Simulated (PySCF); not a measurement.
```xyz
12
charge 0, multiplicity 1
F     0.2952    0.7822    1.9273
C     0.7834    0.0946    0.8378
F     1.9835    0.6753    0.6245
F     0.9834   -1.1666    1.2731
C    -0.0619    0.1859   -0.3809
C    -1.0922   -0.8662   -0.8065
C    -1.5178    0.5086   -0.2473
H     0.4300    0.6754   -1.2255
H    -1.1583   -1.7300   -0.2101
H    -1.1463   -0.9955   -1.8801
H    -2.0048    0.5317    0.7476
H    -1.9271    1.2964   -0.8389
```

Geometry: a frame of a GFN2-xTB molecular-dynamics simulation, not a minimum.

What structure does this define?

Formula C₄H₅F₃. Its SMILES string is `FC(F)(F)C1CC1`. Independent rings (smallest set): 1 of 3 members. Among its groups: C–F bond. Coordination, clear cases only: 1 C tetrahedral.

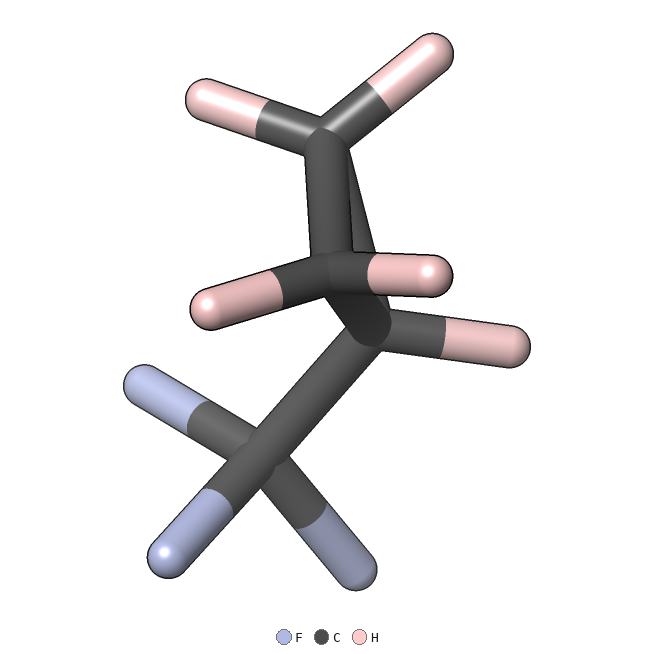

Time and hardware: the PBE0/pcSseg-1 NMR shielding run behind this (12 atoms in its input) took 9.9 s on one thread of Intel Xeon Platinum 8559C, with a peak memory of 0.72 GiB. The host was shared with other jobs, which can slow a run.
